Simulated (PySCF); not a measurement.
C4H13FSSi3

```xyz
22

F    -2.2122   -1.1169   -1.3200
C    -1.8908   -1.4329   -0.0062
C    -1.7600   -0.1408    0.7891
C    -0.5004    0.6192    0.3368
Si   -0.8771    1.9617   -0.9665
Si    0.6685   -0.7516   -0.2834
S     2.4292   -1.0182    0.9270
Si    3.4899    0.7935    0.4996
C    -0.5610   -2.1661    0.0002
H    -2.7234   -2.0521    0.3519
H    -1.6814   -0.4165    1.8431
H    -2.6640    0.4593    0.6655
H    -0.0731    1.1298    1.2042
H    -1.8438    2.8973   -0.3814
H     0.3802    2.6657   -1.2456
H    -1.4166    1.3773   -2.1868
H     1.0877   -0.6276   -1.6798
H     3.6594    0.8831   -0.9446
H     4.7417    0.6212    1.2149
H     2.7104    1.9227    0.9927
H    -0.4200   -2.6579    0.9604
H    -0.5535   -2.9308   -0.7718
```

Geometry: GFN2-xTB.

Computed with PBE0/pcSseg-1, SCF density, gas phase, non-relativistic in PySCF 2.14.0.

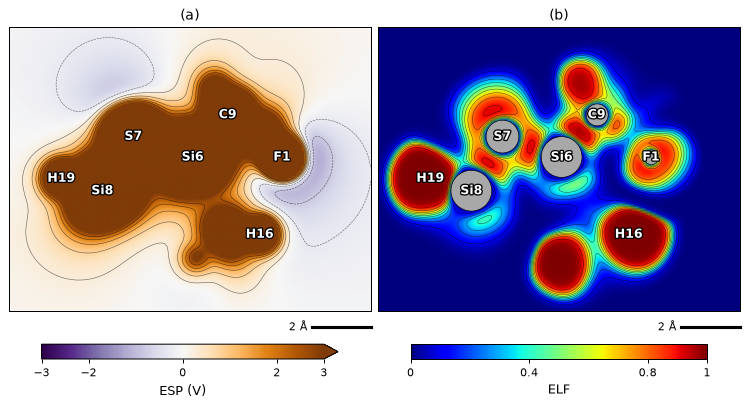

Figure 1. (a) electrostatic potential; (b) ELF on the plane of atoms S7, Si8 and H19. Grey discs cover the atomic cores in the ELF map.

Question: Describe what can be read from this map.

Answer:
- The section cuts through F, Si, S, C and H sites.
- C–Si (1.90 Å): the ELF peaks at about 0.95 between the atoms; a shared electron pair.
- Si–S (2.14 Å): the ELF peaks at about 0.90 between the atoms; a shared electron pair.
- Si–H (1.45 Å): the ELF climbs to about 1 towards the hydrogen, as it does in any bond to H.
- The ELF also peaks beside F1 and S7, away from the bonds: lone-pair regions.
- In this plane, outside the dense part of the molecule, the potential is most negative (−1.1 V) near F1.

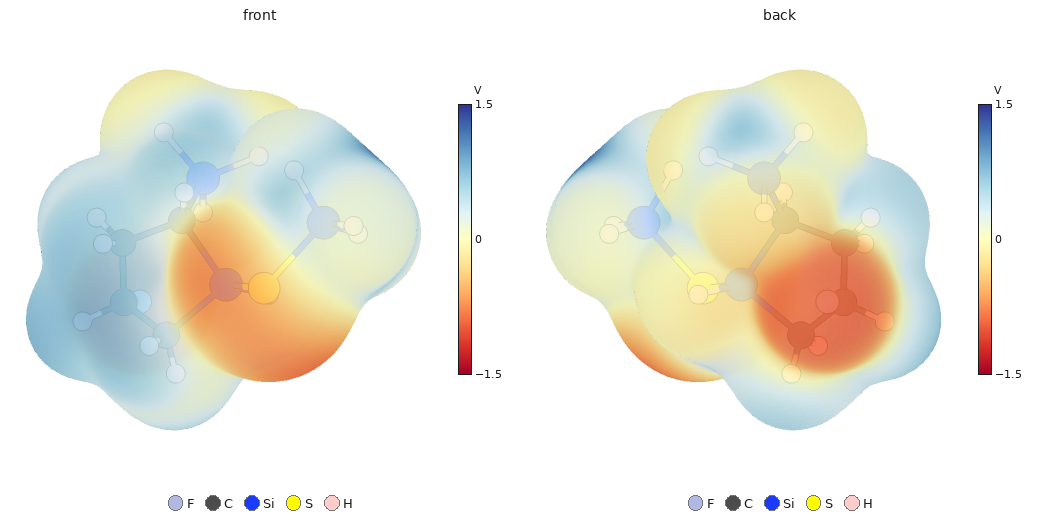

Figure 2. The electrostatic potential painted on the density surface at 0.001 e/bohr³, seen from the front and from behind; the colour scale runs from red (negative) to blue (positive).

Question: Which sites attract a positive test charge, and which a negative one?

Answer: A positive charge is drawn to the negative regions and a negative charge to the positive ones. The most negative region (about −0.9 V) lies over F1, the most positive (about +1.1 V) over Si8.

Question: What dipole moment does the calculation give?

Answer: Its dipole moment is 1.30 D.

The PBE0/pcSseg-1 NMR shielding run behind this (22 atoms in its input) took 2.2 min of wall time on one thread of Arm Neoverse N1, with a peak memory of 1.2 GiB. The host was shared, so the time is rough.
